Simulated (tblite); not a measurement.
# C3H5BClF (SMILES CB/C=C(/F)Cl) at IPEA1-xTB

Aim: the energy difference between two shapes of C3H5BClF at IPEA1-xTB, from 2 runs. Input form: an ASE script.

The results are computed with tblite 0.8.0.

2 further runs of the same task are left out: 2 set aside as unsound or not needed.

## (1) Starting point

C3H5BClF has 11 atoms, charge 0, and is taken as a singlet. As SMILES, `CB/C=C(/F)Cl`. Geometry: relaxed at GFN2-xTB. This is one conformer, not always the lowest.

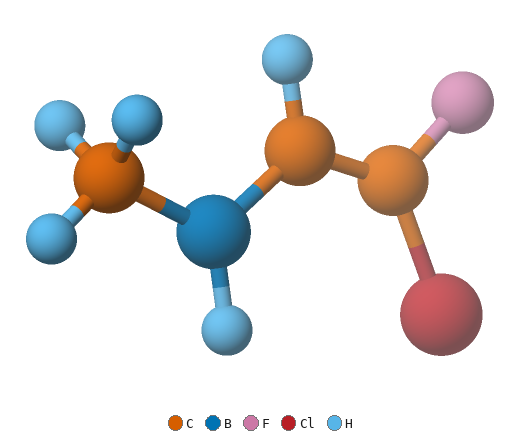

Viewed from a chosen angle; carbon orange, boron blue, fluorine pink, chlorine red, hydrogen blue.

## (2) A single-point energy at IPEA1-xTB

calc.py

```python
import json
import numpy as np
from ase.io.zmatrix import parse_zmatrix
from tblite.ase import TBLite
from ase.units import Debye

system = parse_zmatrix("""
C
B 1 1.569554
C 2 1.545173 1 117.82161
C 3 1.331076 2 126.46112 1 -179.67874
F 4 1.34281 3 121.62385 2 -179.95661
Cl 4 1.706373 3 127.4148 2 -0.0429
H 1 1.085821 2 114.54473 3 -179.68523
H 1 1.090149 7 107.69819 2 123.3815
H 1 1.089912 7 107.73407 8 113.10353
H 2 1.169727 3 120.05885 4 -0.05654
H 3 1.084364 4 113.6135 5 0.17322
""")
start = system.get_positions()

system.calc = TBLite(method="IPEA1-xTB", spin_polarization=1.0, verbosity=0)
print(f"E: {system.get_potential_energy():.6f} eV")
print(f"Dipole: {np.linalg.norm(system.get_dipole_moment()) / Debye:.4f} D")
print("Charges:", np.round(system.get_charges(), 4))
json.dump(dict(energy=system.get_potential_energy(), forces=system.get_forces().tolist(), dipole=system.get_dipole_moment().tolist(), charges=system.get_charges().tolist(),
               symbols=system.get_chemical_symbols(), start=start.tolist(), final=system.positions.tolist()), open("results.json", "w"))
```

Run with:

```bash
$ python calc.py
```

The program printed:

```text
E: -581.441392 eV
Dipole: 2.1641 D
Charges: [-0.0985 -0.0578 -0.0489  0.1881 -0.125  -0.0404  0.0294  0.0535  0.0529
 -0.0209  0.0676]
```

Run time: 0.44 s. Hardware: 1 thread of AMD EPYC 9R45 (Zen 5), shared host.

## (3) The distorted shape, same level

script.py

```python
import json
import numpy as np
from ase.io.zmatrix import parse_zmatrix
from tblite.ase import TBLite
from ase.units import Debye

system = parse_zmatrix("""
C
B 1 1.561332
C 2 1.563147 1 118.83302
C 3 1.285008 2 127.28691 1 178.19036
F 4 1.388225 3 120.43255 2 179.85483
Cl 4 1.68031 3 127.37334 2 4.42282
H 1 1.103738 2 115.7156 3 -178.80474
H 1 1.124922 7 107.19397 2 126.24396
H 1 1.068154 7 105.23539 8 109.42415
H 2 1.168609 1 120.26411 9 123.29776
H 3 1.136855 4 115.73899 5 -4.33538
""")
start = system.get_positions()

system.calc = TBLite(
    method="IPEA1-xTB",
    multiplicity=1,
    spin_polarization=1.0,
    verbosity=0,
)
print(f"E: {system.get_potential_energy():.6f} eV")
print(f"Dipole: {np.linalg.norm(system.get_dipole_moment()) / Debye:.4f} D")
for a, q in zip(system, system.get_charges()):
    print(f"{a.symbol}{a.index + 1} {q:+.4f}")
json.dump(dict(energy=system.get_potential_energy(), forces=system.get_forces().tolist(), dipole=system.get_dipole_moment().tolist(), charges=system.get_charges().tolist(),
               symbols=system.get_chemical_symbols(), start=start.tolist(), final=system.positions.tolist()), open("results.json", "w"))
```

Run with:

```bash
$ python script.py
```

The program printed:

```text
E: -581.184402 eV
Dipole: 2.3653 D
C1 -0.0962
B2 -0.0494
C3 -0.0435
C4 +0.1875
F5 -0.1541
Cl6 -0.0314
H7 +0.0294
H8 +0.0545
H9 +0.0559
H10 -0.0190
H11 +0.0664
```

It took 0.46 s on 1 thread of AMD EPYC 9R45 (Zen 5), shared host.

## (4) Summary of results

At IPEA1-xTB:

```
                                 quantity         value
                first shape: total energy  -21.36758 Eh
               first shape: dipole moment        2.16 D
    first shape: largest force on an atom    1.832 eV/Å
            distorted shape: total energy  -21.35813 Eh
           distorted shape: dipole moment        2.37 D
distorted shape: largest force on an atom    5.224 eV/Å
   energy change with the atoms displaced      0.257 eV
```

What this shows: With the atoms displaced the energy rises by 0.26 eV (24.8 kJ/mol). The first shape isn't relaxed at this level, so the change isn't measured from a minimum. The largest force (first shape) is 1.83 eV/Å: the shape isn't a stationary point for this species at this level. Mulliken charges (distorted shape) run from -0.15 on F5 to +0.19 on C4.
